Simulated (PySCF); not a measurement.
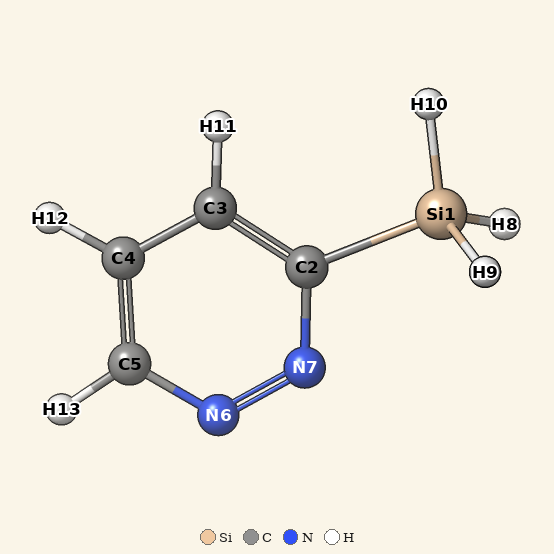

Computed geometry: GFN2-xTB optimisation. No frequency run is at hand to confirm it as a minimum. Properties computed with B3LYP/pcJ-1 indirect spin-spin coupling, non-relativistic, gas phase (PySCF 2.14.0). Isotopes: 13C, 1H, 15N, 29Si.

Give the spin–spin coupling constants of these pairs, with the number of bonds between them: C5/N6, N6/H13, C4/N7, N7/H11.

```csv
pair,bonds apart,J (Hz)
"C5, N6",1,8.6
"N6, H13",2,−13.7
"C4, N7",3,−9.9
"N7, H11",3,−0.8
```

The geometry is semi-empirical. Around Si such bond lengths and angles can be off by a tenth of an ångström or more and by several degrees, and values that hang on the shape move with them.

Cost: the B3LYP/pcJ-1 indirect spin-spin coupling run behind this (13 atoms in its input) took 87 s of wall time on one thread of Arm Neoverse N1, with a peak memory of 1 GiB. The host was shared with other jobs, which can slow a run.
